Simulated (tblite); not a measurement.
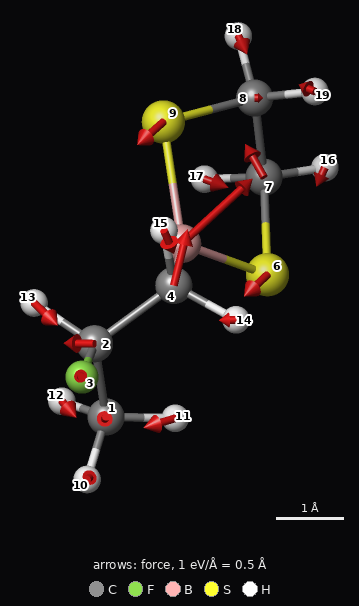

Starting geometry of C5H10BFS2 with the computed forces as red arrows. A ball-and-stick model, seen from a free direction.

All numbers below come from GFN2-xTB geometry optimisation, gas phase (tblite 0.8.0). 

Is this structure relaxed? If not, where do the atoms go?

It isn't relaxed: the largest force vector, on the B atom, is 3.11 eV/Å. The final displacements have little in common with the starting forces (cosine between the two patterns 0.17). The largest move after the best rigid fit is that of an H atom, 1.49 Å. Largest moves by element: H 1.49 Å, S 1.24 Å, C 0.69 Å, B 0.59 Å, F 0.25 Å. Among the contacts that change: B–S 1.899 → 1.789 Å, C–H 1.143 → 1.098 Å, C–C 1.491 → 1.529 Å, C–S 1.810 → 1.839 Å. Among the angles between lasting bonds that change: S–B–S 103.1° → 114.7°, C–C–B 109.2° → 114.7°, C–C–H 113.6° → 108.4°. Among other motions, torsion angles change about C–C by about 45°. Over 178 geometry steps the energy falls by 93.0 kJ/mol. Cost: 1.3 s on 1 thread of Arm Neoverse V2 (shared host).
